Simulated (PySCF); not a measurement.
# C2H4GeN2Si: core binding energies at several levels of theory, part 3 of 4

PySCF 2.14.0. Atoms count from 0. The steps go on from the part before.

## (7) Core-electron binding energies: HF, X2C

The job: settings as JSON, then the geometry in Å.

```
{"job": {"kind": "xps", "xc": "HF"}, "charge": 0, "multiplicity": 1}
N     -3.705904    -0.244238     0.592613
C     -2.691211     0.285155     0.403455
Si    -1.038384     1.062458     0.076335
Ge     0.480585    -0.743843    -0.267563
C      2.221438     0.068892    -0.408646
N      3.245548     0.606378    -0.492737
H     -1.160508     1.904057    -1.144108
H     -0.658509     1.866530     1.268355
H      0.527057    -1.707180     0.922680
H      0.225350    -1.481246    -1.586343
```

Level: delta-SCF UKS HF, pcX-2 on the ionised atom, pcseg-1 elsewhere, spin-free X2C.

The log of the run:

```text
ground state, core basis on atom 0 (N), 152 functions
  cycle   1  E = -2568.66137173  |g| = 6.44e-01
  cycle   2  E = -2568.73395730  |g| = 5.99e-01
  cycle   3  E = -2568.81101481  |g| = 7.38e-02
  cycle   4  E = -2568.81402452  |g| = 2.19e-02
  cycle   5  E = -2568.81426407  |g| = 5.54e-03
  cycle   6  E = -2568.81427832  |g| = 1.93e-03
  cycle   7  E = -2568.81427937  |g| = 7.72e-04
  cycle   8  E = -2568.81427951  |g| = 1.90e-04
  E(ground) = -2568.81427951 Eh
hole in N 1s of atom 0
  cycle   1  E = -2553.20065231  |g| = 1.82e+00
  cycle   2  E = -2553.45448937  |g| = 1.24e+00
  cycle   3  E = -2553.88588710  |g| = 2.21e-01
  cycle   4  E = -2553.90496946  |g| = 5.73e-02
  cycle   5  E = -2553.90726728  |g| = 2.77e-02
  cycle   6  E = -2553.90940809  |g| = 2.28e-02
  cycle   7  E = -2553.91112672  |g| = 1.95e-02
  cycle   8  E = -2553.91358444  |g| = 1.29e-02
  cycle   9  E = -2553.91420071  |g| = 2.84e-03
  cycle  10  E = -2553.91420428  |g| = 1.42e-03
  cycle  11  E = -2553.91420781  |g| = 4.93e-04
  E(ion) = -2553.91420781 Eh   <S^2> = 1.0126   hole on atom = 1.000   binding energy = 405.452 eV
ground state, core basis on atom 1 (C), 152 functions
  cycle   1  E = -2568.80699999  |g| = 3.34e-02
  cycle   2  E = -2568.80708544  |g| = 1.99e-02
  cycle   3  E = -2568.80716165  |g| = 6.38e-03
  cycle   4  E = -2568.80717040  |g| = 2.79e-04
  E(ground) = -2568.80717040 Eh
hole in C 1s of atom 1
  cycle   1  E = -2557.52417763  |g| = 1.48e+00
  cycle   2  E = -2557.72967017  |g| = 9.76e-01
  cycle   3  E = -2558.02422997  |g| = 3.05e-01
  cycle   4  E = -2558.06016148  |g| = 5.70e-02
  cycle   5  E = -2558.06275095  |g| = 2.86e-02
  cycle   6  E = -2558.06508740  |g| = 2.77e-02
  cycle   7  E = -2558.06701650  |g| = 2.75e-02
  cycle   8  E = -2558.06919482  |g| = 2.71e-02
  cycle   9  E = -2558.07263175  |g| = 5.88e-02
  cycle  10  E = -2558.07981504  |g| = 1.00e-02
  cycle  11  E = -2558.08051856  |g| = 9.50e-04
  cycle  12  E = -2558.08050137  |g| = 2.01e-03
  cycle  13  E = -2558.08052045  |g| = 2.27e-04
  E(ion) = -2558.08052045 Eh   <S^2> = 1.3359   hole on atom = 1.000   binding energy = 291.887 eV
ground state, core basis on atom 2 (Si), 163 functions
  cycle   1  E = -2568.86763655  |g| = 7.25e-02
  cycle   2  E = -2568.86782266  |g| = 7.26e-03
  cycle   3  E = -2568.86783284  |g| = 3.07e-03
  cycle   4  E = -2568.86783496  |g| = 1.42e-03
  cycle   5  E = -2568.86783550  |g| = 3.54e-04
  E(ground) = -2568.86783550 Eh
hole in Si 1s of atom 2
  cycle   1  E = -2499.85451379  |g| = 4.32e+00
  cycle   2  E = -2500.79173367  |g| = 1.03e+00
  cycle   3  E = -2500.90317542  |g| = 1.77e-01
  cycle   4  E = -2500.91107790  |g| = 1.08e-01
  cycle   5  E = -2500.91624689  |g| = 9.57e-03
  cycle   6  E = -2500.91631833  |g| = 3.58e-03
  cycle   7  E = -2500.91634135  |g| = 1.96e-03
  cycle   8  E = -2500.91635220  |g| = 1.28e-03
  cycle   9  E = -2500.91635721  |g| = 9.77e-04
  cycle  10  E = -2500.91636025  |g| = 7.82e-04
  cycle  11  E = -2500.91636276  |g| = 7.53e-04
  cycle  12  E = -2500.91636595  |g| = 7.34e-04
  cycle  13  E = -2500.91638457  |g| = 6.32e-04
  cycle  14  E = -2500.91641146  |g| = 4.48e-04
  cycle  15  E = -2500.91642226  |g| = 2.65e-04
  E(ion) = -2500.91642226 Eh   <S^2> = 0.7676   hole on atom = 1.000   binding energy = 1849.052 eV
hole in Si 2p of atom 2
  cycle   1  E = -2564.56629401  |g| = 1.21e+00
  cycle   2  E = -2564.84673835  |g| = 4.39e-01
  cycle   3  E = -2564.88964136  |g| = 1.19e-01
  cycle   4  E = -2564.89508813  |g| = 3.98e-02
  cycle   5  E = -2564.89592517  |g| = 7.58e-03
  cycle   6  E = -2564.89600923  |g| = 4.14e-03
  cycle   7  E = -2564.89605321  |g| = 2.41e-03
  cycle   8  E = -2564.89607377  |g| = 1.89e-03
  cycle   9  E = -2564.89608544  |g| = 1.78e-03
  cycle  10  E = -2564.89609537  |g| = 1.72e-03
  cycle  11  E = -2564.89611355  |g| = 1.68e-03
  cycle  12  E = -2564.89619454  |g| = 1.51e-03
  cycle  13  E = -2564.89635244  |g| = 1.01e-03
  cycle  14  E = -2564.89636276  |g| = 6.92e-04
  cycle  15  E = -2564.89638152  |g| = 1.76e-04
  E(ion) = -2564.89638152 Eh   <S^2> = 0.8188   hole on atom = 1.002   binding energy = 108.069 eV
  2p3/2 = 107.855 eV   2p1/2 = 108.449 eV
ground state, core basis on atom 4 (C), 152 functions
  cycle   1  E = -2568.80926531  |g| = 3.39e-02
  cycle   2  E = -2568.80943068  |g| = 9.08e-03
  cycle   3  E = -2568.80944022  |g| = 7.17e-03
  cycle   4  E = -2568.80945166  |g| = 6.59e-04
  cycle   5  E = -2568.80945187  |g| = 1.82e-04
  E(ground) = -2568.80945187 Eh
hole in C 1s of atom 4
  cycle   1  E = -2557.53058526  |g| = 1.49e+00
  cycle   2  E = -2557.72370697  |g| = 1.00e+00
  cycle   3  E = -2558.03626050  |g| = 3.06e-01
  cycle   4  E = -2558.07248693  |g| = 5.78e-02
  cycle   5  E = -2558.07514149  |g| = 2.89e-02
  cycle   6  E = -2558.07751822  |g| = 2.79e-02
  cycle   7  E = -2558.07950320  |g| = 2.76e-02
  cycle   8  E = -2558.08178952  |g| = 2.71e-02
  cycle   9  E = -2558.08725307  |g| = 5.04e-02
  cycle  10  E = -2558.09249011  |g| = 8.52e-03
  cycle  11  E = -2558.09297790  |g| = 1.65e-03
  cycle  12  E = -2558.09296573  |g| = 2.11e-03
  cycle  13  E = -2558.09298724  |g| = 2.83e-04
  cycle  14  E = -2558.09298728  |g| = 2.84e-04
  E(ion) = -2558.09298728 Eh   <S^2> = 1.3349   hole on atom = 1.000   binding energy = 291.610 eV
ground state, core basis on atom 5 (N), 152 functions
  cycle   1  E = -2568.81444236  |g| = 3.09e-02
  cycle   2  E = -2568.81449695  |g| = 1.61e-02
  cycle   3  E = -2568.81454238  |g| = 6.54e-03
  cycle   4  E = -2568.81455128  |g| = 2.69e-04
  E(ground) = -2568.81455128 Eh
hole in N 1s of atom 5
  cycle   1  E = -2553.21300265  |g| = 1.82e+00
  cycle   2  E = -2553.47419012  |g| = 1.24e+00
  cycle   3  E = -2553.89843523  |g| = 2.22e-01
  cycle   4  E = -2553.91744670  |g| = 5.77e-02
  cycle   5  E = -2553.91974928  |g| = 2.74e-02
  cycle   6  E = -2553.92182750  |g| = 2.23e-02
  cycle   7  E = -2553.92349880  |g| = 1.89e-02
  cycle   8  E = -2553.92571768  |g| = 1.23e-02
  cycle   9  E = -2553.92628262  |g| = 2.63e-03
  cycle  10  E = -2553.92628666  |g| = 1.26e-03
  cycle  11  E = -2553.92628948  |g| = 4.53e-04
  E(ion) = -2553.92628948 Eh   <S^2> = 0.9976   hole on atom = 1.000   binding energy = 405.130 eV
```

Wall time 46 s (1 thread of Arm Neoverse V2, shared host); peak memory 0.67 GiB.

The holes in one table. −ε is the ground-state orbital energy:

```csv
hole,stands for,environment,ΔSCF (eV; 2p as the shell's mean),−ε (eV),⟨S²⟩
N1s on N0,N0,nitrile nitrogen,405.45 (doubtful),424.9,1.013
C1s on C1,C1,nitrile carbon,291.89 (doubtful),307.0,1.336
Si1s on Si2,Si2,"silicon bonded to C, Ge, 2 H",1849.05,1877.9,0.768
Si2p on Si2,Si2,"silicon bonded to C, Ge, 2 H",108.05,117.0,0.819
C1s on C4,C4,nitrile carbon,291.61 (doubtful),306.9,1.335
N1s on N5,N5,nitrile nitrogen,405.13 (doubtful),424.5,0.998
```

Doubtful: the ion did not converge, its hole moved, or its ⟨S²⟩ is well above 0.75.

With the spin-orbit splitting: Si2 2p3/2 107.86, 2p1/2 108.45 eV. The table gives each 2p level as the mean over the whole 2p shell (two parts 2p3/2, one part 2p1/2), which differs a little from the single hole in the log.

## (8) Core holes by ΔSCF: SCAN, X2C

Settings changed since step 7:

```diff
@@ -1,2 +1,2 @@
-{"job": {"kind": "xps", "xc": "HF"}, "charge": 0, "multiplicity": 1}
+{"job": {"kind": "xps", "basis": "pcX-1"}, "charge": 0, "multiplicity": 1}
 N     -3.705904    -0.244238     0.592613
```

Method: delta-SCF UKS SCAN, pcX-1 on the ionised atom, pcseg-1 elsewhere, spin-free X2C.

The log of the run:

```text
ground state, core basis on atom 0 (N), 131 functions
  cycle   1  E = -2571.97914991  |g| = 4.82e-01
  cycle   2  E = -2571.59428079  |g| = 1.31e+00
  cycle   3  E = -2572.03305622  |g| = 1.98e-01
  cycle   4  E = -2572.04252378  |g| = 3.42e-02
  cycle   5  E = -2572.04268127  |g| = 2.83e-02
  cycle   6  E = -2572.04285761  |g| = 6.15e-03
  cycle   7  E = -2572.04286698  |g| = 1.68e-03
  cycle   8  E = -2572.04286227  |g| = 4.13e-04
  E(ground) = -2572.21115427 Eh
hole in N 1s of atom 0
  cycle   1  E = -2556.43208132  |g| = 1.84e+00
  cycle   2  E = -2550.20794112  |g| = 2.91e+00
  cycle   3  E = -2544.79368974  |g| = 2.99e+00
  cycle   4  E = -2556.77353348  |g| = 8.63e-01
  cycle   5  E = -2556.53056663  |g| = 1.20e+00
  cycle   6  E = -2557.11475802  |g| = 2.17e-01
  cycle   7  E = -2557.11336570  |g| = 2.17e-01
  cycle   8  E = -2557.13598238  |g| = 1.83e-02
  cycle   9  E = -2557.13630069  |g| = 1.10e-02
  cycle  10  E = -2557.13645291  |g| = 6.17e-03
  cycle  11  E = -2557.13651604  |g| = 3.93e-03
  cycle  12  E = -2557.13653651  |g| = 1.21e-03
  cycle  13  E = -2557.13653852  |g| = 3.02e-04
  E(ion) = -2557.30437021 Eh   <S^2> = 0.8190   hole on atom = 1.000   binding energy = 405.634 eV
ground state, core basis on atom 1 (C), 131 functions
  cycle   1  E = -2572.03801780  |g| = 7.54e-02
  cycle   2  E = -2572.02718022  |g| = 2.29e-01
  cycle   3  E = -2572.03917003  |g| = 1.31e-02
  cycle   4  E = -2572.03921154  |g| = 5.23e-03
  cycle   5  E = -2572.03921257  |g| = 4.99e-03
  cycle   6  E = -2572.03922194  |g| = 4.63e-04
  E(ground) = -2572.21095113 Eh
hole in C 1s of atom 1
  cycle   1  E = -2560.75062480  |g| = 1.50e+00
  cycle   2  E = -2552.95233005  |g| = 2.92e+00
  cycle   3  E = -2549.84780142  |g| = 2.83e+00
  cycle   4  E = -2561.15533553  |g| = 5.15e-01
  cycle   5  E = -2560.94302147  |g| = 8.52e-01
  cycle   6  E = -2561.28278034  |g| = 1.83e-01
  cycle   7  E = -2561.29648592  |g| = 1.00e-01
  cycle   8  E = -2561.30038268  |g| = 5.67e-02
  cycle   9  E = -2561.30178696  |g| = 1.82e-02
  cycle  10  E = -2561.30200052  |g| = 4.66e-03
  cycle  11  E = -2561.30202561  |g| = 2.55e-03
  cycle  12  E = -2561.30205020  |g| = 1.58e-03
  cycle  13  E = -2561.30205843  |g| = 6.90e-04
  cycle  14  E = -2561.30205914  |g| = 1.48e-04
  E(ion) = -2561.47137470 Eh   <S^2> = 0.8185   hole on atom = 1.000   binding energy = 292.239 eV
ground state, core basis on atom 2 (Si), 143 functions
  cycle   1  E = -2572.13591359  |g| = 1.86e-01
  cycle   2  E = -2572.13200276  |g| = 1.42e-01
  cycle   3  E = -2572.12576908  |g| = 2.15e-01
  cycle   4  E = -2572.13652364  |g| = 1.55e-02
  cycle   5  E = -2572.13658283  |g| = 6.47e-03
  cycle   6  E = -2572.13659182  |g| = 4.06e-03
  cycle   7  E = -2572.13659109  |g| = 2.62e-04
  E(ground) = -2572.26479506 Eh
hole in Si 1s of atom 2
  cycle   1  E = -2503.14524457  |g| = 4.35e+00
  cycle   2  E = -2502.32289137  |g| = 2.50e+00
  cycle   3  E = -2501.88922346  |g| = 1.98e+00
  cycle   4  E = -2503.94269310  |g| = 7.59e-01
  cycle   5  E = -2504.12058925  |g| = 4.05e-01
  cycle   6  E = -2504.19697140  |g| = 1.84e-01
  cycle   7  E = -2504.21058202  |g| = 6.92e-02
  cycle   8  E = -2504.21278837  |g| = 1.17e-02
  cycle   9  E = -2504.21286749  |g| = 3.42e-03
  cycle  10  E = -2504.21287778  |g| = 8.87e-04
  cycle  11  E = -2504.21287674  |g| = 3.13e-04
  E(ion) = -2504.34922343 Eh   <S^2> = 0.7524   hole on atom = 1.000   binding energy = 1848.077 eV
hole in Si 2p of atom 2
  cycle   1  E = -2567.80097883  |g| = 1.23e+00
  cycle   2  E = -2567.22832643  |g| = 1.41e+00
  cycle   3  E = -2567.66096820  |g| = 9.75e-01
  cycle   4  E = -2568.10499043  |g| = 2.38e-01
  cycle   5  E = -2568.12567526  |g| = 1.06e-01
  cycle   6  E = -2568.12957628  |g| = 7.89e-02
  cycle   7  E = -2568.13242729  |g| = 1.56e-02
  cycle   8  E = -2568.13254107  |g| = 3.90e-03
  cycle   9  E = -2568.13254880  |g| = 7.52e-04
  cycle  10  E = -2568.13254708  |g| = 2.87e-04
  E(ion) = -2568.27173373 Eh   <S^2> = 0.7518   hole on atom = 1.002   binding energy = 108.657 eV
  2p3/2 = 108.418 eV   2p1/2 = 109.039 eV
ground state, core basis on atom 4 (C), 131 functions
  cycle   1  E = -2572.03881877  |g| = 5.33e-02
  cycle   2  E = -2572.03598864  |g| = 1.22e-01
  cycle   3  E = -2572.03928962  |g| = 2.93e-02
  cycle   4  E = -2572.03951342  |g| = 4.20e-03
  cycle   5  E = -2572.03951869  |g| = 2.20e-03
  cycle   6  E = -2572.03952131  |g| = 1.42e-03
  cycle   7  E = -2572.03951903  |g| = 1.56e-04
  E(ground) = -2572.21093887 Eh
hole in C 1s of atom 4
  cycle   1  E = -2560.75276230  |g| = 1.50e+00
  cycle   2  E = -2552.64373954  |g| = 2.97e+00
  cycle   3  E = -2550.19256586  |g| = 2.77e+00
  cycle   4  E = -2561.16161550  |g| = 5.24e-01
  cycle   5  E = -2560.90944828  |g| = 8.87e-01
  cycle   6  E = -2561.29206318  |g| = 1.65e-01
  cycle   7  E = -2561.30366906  |g| = 8.56e-02
  cycle   8  E = -2561.30688553  |g| = 4.86e-02
  cycle   9  E = -2561.30771240  |g| = 2.57e-02
  cycle  10  E = -2561.30806701  |g| = 4.17e-03
  cycle  11  E = -2561.30809361  |g| = 2.36e-03
  cycle  12  E = -2561.30811540  |g| = 1.41e-03
  cycle  13  E = -2561.30812019  |g| = 6.85e-04
  cycle  14  E = -2561.30812220  |g| = 2.02e-04
  E(ion) = -2561.47859227 Eh   <S^2> = 0.8234   hole on atom = 1.000   binding energy = 292.042 eV
ground state, core basis on atom 5 (N), 131 functions
  cycle   1  E = -2572.04132052  |g| = 8.36e-02
  cycle   2  E = -2572.02853185  |g| = 2.52e-01
  cycle   3  E = -2572.04270051  |g| = 1.17e-02
  cycle   4  E = -2572.04272958  |g| = 6.48e-03
  cycle   5  E = -2572.04273453  |g| = 5.04e-03
  cycle   6  E = -2572.04273979  |g| = 4.16e-04
  E(ground) = -2572.21103667 Eh
hole in N 1s of atom 5
  cycle   1  E = -2556.44147793  |g| = 1.84e+00
  cycle   2  E = -2550.29588745  |g| = 2.94e+00
  cycle   3  E = -2545.10833313  |g| = 2.93e+00
  cycle   4  E = -2556.79666360  |g| = 8.60e-01
  cycle   5  E = -2556.55884332  |g| = 1.19e+00
  cycle   6  E = -2557.12677943  |g| = 1.96e-01
  cycle   7  E = -2557.12260930  |g| = 2.12e-01
  cycle   8  E = -2557.14445637  |g| = 1.87e-02
  cycle   9  E = -2557.14482805  |g| = 1.01e-02
  cycle  10  E = -2557.14497124  |g| = 5.42e-03
  cycle  11  E = -2557.14502907  |g| = 3.58e-03
  cycle  12  E = -2557.14504449  |g| = 1.32e-03
  cycle  13  E = -2557.14504803  |g| = 3.63e-04
  E(ion) = -2557.31397102 Eh   <S^2> = 0.8177   hole on atom = 1.000   binding energy = 405.370 eV
```

It took 28 s on 1 thread of Arm Neoverse V2, shared host; peak memory 0.56 GiB.

The holes in one table. −ε is the ground-state orbital energy:

```csv
hole,stands for,environment,ΔSCF (eV; 2p as the shell's mean),−ε (eV),⟨S²⟩
N1s on N0,N0,nitrile nitrogen,405.63,386.6,0.819
C1s on C1,C1,nitrile carbon,292.24,274.8,0.819
Si1s on Si2,Si2,"silicon bonded to C, Ge, 2 H",1848.08,1795.2,0.752
Si2p on Si2,Si2,"silicon bonded to C, Ge, 2 H",108.63,98.0,0.752
C1s on C4,C4,nitrile carbon,292.04,274.7,0.823
N1s on N5,N5,nitrile nitrogen,405.37,386.3,0.818
```

With the spin-orbit splitting: Si2 2p3/2 108.42, 2p1/2 109.04 eV. The table gives each 2p level as the mean over the whole 2p shell (two parts 2p3/2, one part 2p1/2), which differs a little from the single hole in the log.

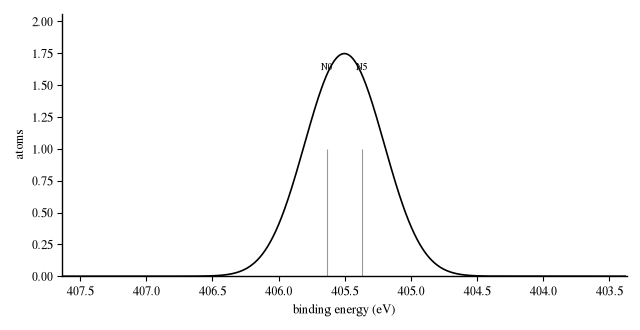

The N1s photoelectron lines, weighted by the number of atoms. Lines are broadened to a width of 0.60 eV (Gaussian).

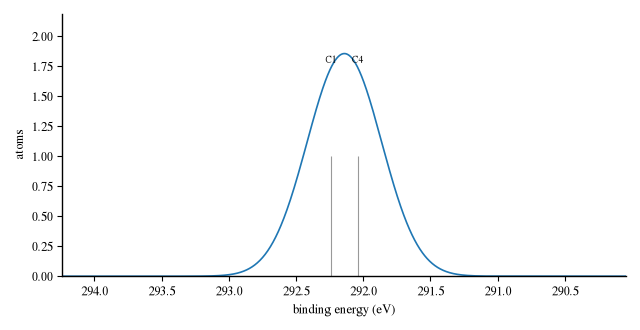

The C1s photoelectron lines, weighted by the number of atoms. Lines are broadened to a width of 0.60 eV (Gaussian).

(Continued in part 4 of 4.)
